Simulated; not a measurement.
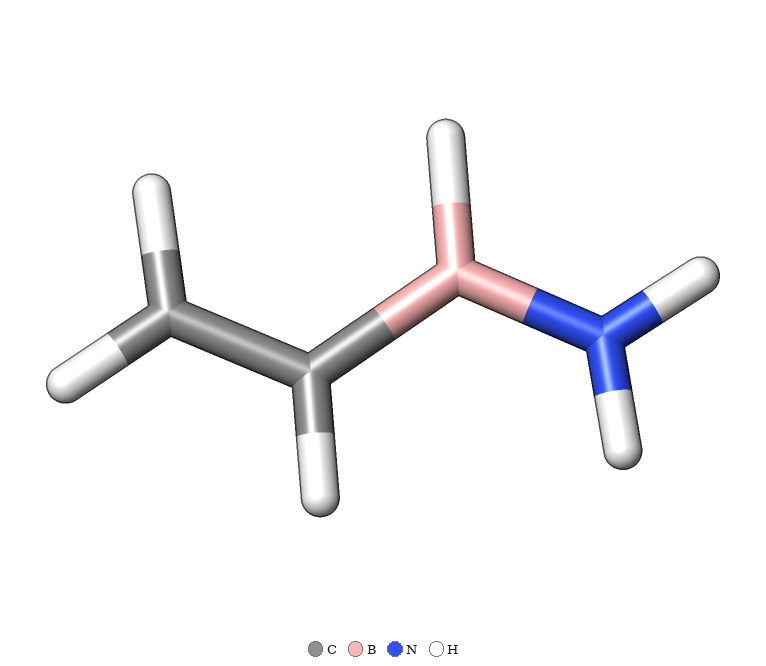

Computed geometry: PBE0-D4/def2-TZVP optimisation. No frequency run is at hand to confirm it as a minimum. Level of theory: RKS PBE0-D4/def2-TZVPP.

Predict the main results.

The species is C2H6BN.
- HOMO energy (Kohn–Sham orbital): −7.52 eV
- LUMO energy (Kohn–Sham orbital): −0.67 eV
- HOMO–LUMO gap: 6.86 eV
- dispersion correction: −11.7 kJ/mol

The PBE0-D4/def2-TZVPP run behind this (10 atoms in its input) took 2.9 s of wall time on 2 threads of Intel Xeon Platinum 8375C. The host was shared with other jobs. The program was a development build.
